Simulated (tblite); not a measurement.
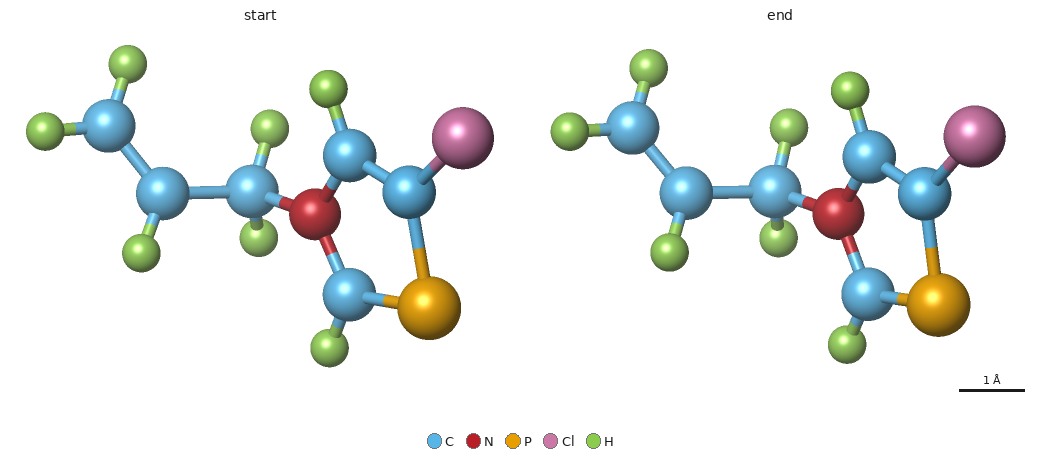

The structure of C6H7ClNP before (left) and after (right) a relaxation, at one scale.

The picture is a ball-and-stick view, seen at a tilt.

Level of theory: GFN2-xTB geometry optimisation, gas phase in tblite. 

Q: Summarise the run.

A: The energy falls by 50.0 kJ/mol in 45 geometry steps. The P atom moves most after the best rigid fit: 0.18 Å. Largest moves by element: P 0.18 Å, H 0.17 Å, Cl 0.13 Å, C 0.08 Å, N 0.07 Å. Some distances before and after: C–P 1.847 → 1.718 Å, C–P 1.852 → 1.769 Å, C–N 1.389 → 1.354 Å, C–C 1.350 → 1.318 Å. Among the angles between lasting bonds that change: P–C–Cl 119.8° → 124.7°, P–C–H 121.4° → 126.2°, C–P–C 82.9° → 87.1°.
